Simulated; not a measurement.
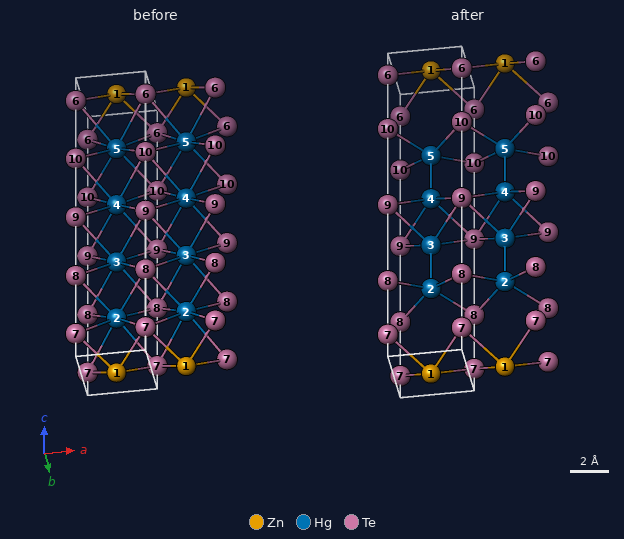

The structure of crystalline ZnHg4Te5 (built on the MgZn4Ag5-123 type type) before (left) and after (right) a relaxation, at one scale.

A ball-and-stick model of the cell of the calculation, repeated 2 × 1 × 1 with one cell outlined, seen from a free direction.

Method: DFT, r2SCAN+rVV10, plane waves, PAW. (plane-wave cutoff 500 eV; k-point mesh 6 × 6 × 2; occupations fermi dirac; smearing width 0.03 eV; no spin polarisation; cell and atoms relaxed; force threshold 0.01 eV/Å; at most 120 steps)

**Summarise the run.**

The run was cut off at its time limit before the relaxation converged, so the last structure is only a point on the way. The largest moves relative to the cell, 1.65 Å, are those of Hg2 and Hg5. Hg5 goes along −c. By element the largest moves are Hg 1.65 Å, Te 0.78 Å. Zn stays in place. The volume changes by +22.4 %, with a = b 3.756 → 3.982 Å (+6.0 %), c 17.820 → 19.394 Å (+8.8 %). Among the contacts that change: Hg2–Te7 3.341 → 4.925 Å, Hg3–Te8 3.278 → 4.392 Å, Hg2–Hg3 3.592 → 2.764 Å, Hg2–Te8 3.138 → 2.880 Å. New bonds form: Hg2–Hg3 (3.59 → 2.76 Å), Hg4–Hg5 (3.59 → 2.76 Å). Bond angles that change, for instance: Te10–Hg5–Te10 115.6° → 155.7°, Hg5–Te10–Hg5 115.6° → 155.7°, Te10–Hg5–Te10 73.5° → 87.5°. The space group stays P4/mmm (No. 123). The energy falls by 0.630 eV per cell of the calculation in 13 geometry steps. The largest force component goes from 0.15 to 0.073 eV/Å. The pressure goes from 1.87 to −0.31 GPa.

Cost: the r2SCAN+rVV10 relaxation behind this (10 atoms in its input) was stopped at its time limit after 7.6 min of wall time on 4 threads of AMD EPYC (Zen 3), with a peak memory of 1.9 GiB. Launch command: `dft run input.yaml --threads 4 --pin off --max-ram 4608MiB --backend cpu --events-out ev --progress --plain --runs-dir out`. The host was shared, so the time is rough. The program was a development build.
